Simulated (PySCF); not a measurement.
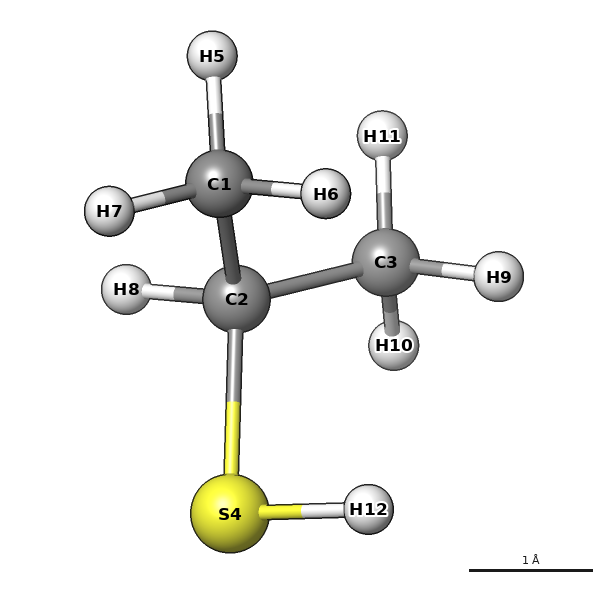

The atoms are numbered. The computed structure is the end point of a PBE0-D3(BJ)/def2-SVP optimisation. No frequency run is at hand to confirm it as a minimum.

What is the geometry at C2?

C2 has 4 neighbours (C1 at 1.52, C3 at 1.52, S4 at 1.83, H8 at 1.10 Å); the arrangement is tetrahedral.

How are the neighbours of atom 4 arranged?

S4 has 2 neighbours (C2 at 1.83, H12 at 1.35 Å); the arrangement is bent.

How are the neighbours of atom 1 arranged?

C1 has 4 neighbours (C2 at 1.52, H5 at 1.10, H6 at 1.10, H7 at 1.10 Å); the arrangement is tetrahedral.

Run time: the PBE0-D3(BJ)/def2-SVP geometry optimisation behind this (12 atoms in its input) took 28 s of wall time on one thread of Intel Xeon Platinum 8259CL, with a peak memory of 0.41 GiB. The host was shared, so the time is rough.
